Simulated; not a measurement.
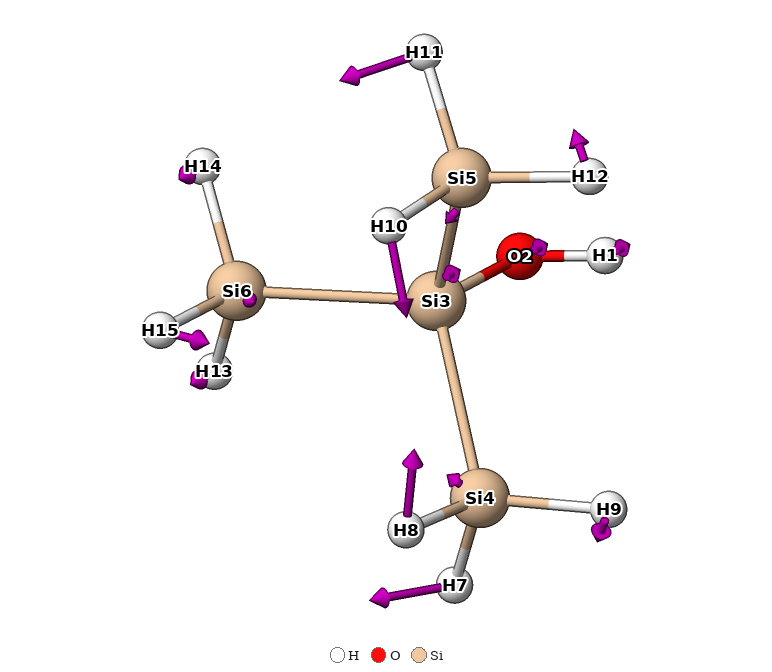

The arrows show one normal mode. Harmonic vibrations computed with RKS PBE0-D4/def2-TZVP at a stationary point of the same level.

**At what wavenumber does it lie?**

107 cm⁻¹; it is mode 6 of 39 counted from the lowest.

The PBE0-D4/def2-TZVP vibrational analysis behind this (15 atoms in its input) took 1.8 min (wall time) on one NVIDIA H100 GPU, with 4 threads of AMD EPYC 7R13. The host and GPU were shared with other jobs. The program was a development build.
